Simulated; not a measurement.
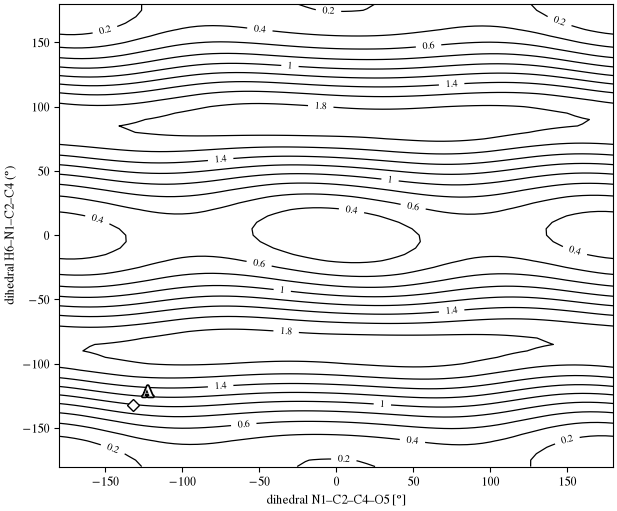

C₂H₂BrNO, SMILES N=C(Br)C=O. Coordinates scanned: (1) dihedral N1–C2–C4–O5; (2) dihedral H6–N1–C2–C4. Nothing is relaxed (all other coordinates rigid). Grid: 15 × 15 points; 113 points were computed and 112 follow by symmetry. Points are written as (first, second). All energies are given in eV relative to the lowest grid point. The dihedral twists a double bond; near 90° a spin-restricted reference is unreliable. Level of theory: RKS r2SCAN0-D4/def2-SVP.

In the figure: contour lines labelled in eV, the point A. Between grid points the surface is interpolated.

Is A at rest? If not, where is it pushed?

A, at (−132°, −132°), is not a stationary point. The computed force is 0.0035 eV for each degree towards smaller values of dihedral N1–C2–C4–O5 and 0.028 eV for each degree towards smaller values of dihedral H6–N1–C2–C4.

The run behind this (7 atoms in its input) needed 16 min of wall time on one thread of Arm Neoverse V1. Command: `dft run input.yaml --threads 1 --pin off --max-ram 2560MiB --backend cpu --events-out ev --progress --plain --runs-dir out`. The host was shared, and the program was a development build.
